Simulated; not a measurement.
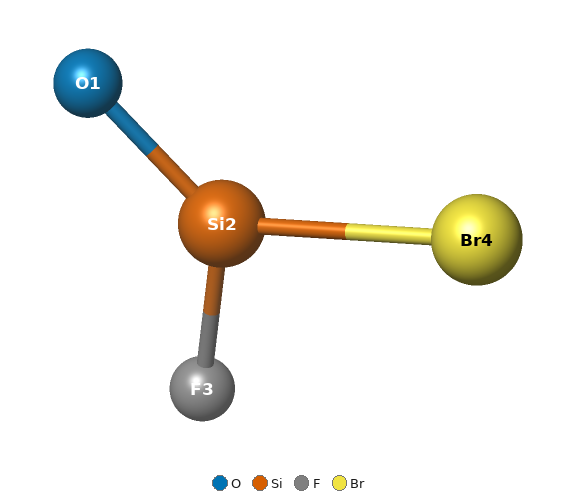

Computed geometry: PBE0-D4/def2-TZVP optimisation. No frequency run is at hand to confirm it as a minimum.

What is the geometry at Si2?

Si2 has 3 neighbours (O1 at 1.50, F3 at 1.57, Br4 at 2.16 Å); the arrangement is trigonal planar.

Cost: the PBE0-D4/def2-TZVP relaxation behind this (4 atoms in its input) took 21 s on 2 threads of Arm Neoverse V2. The host was shared, so the time is rough. The program was a development build.
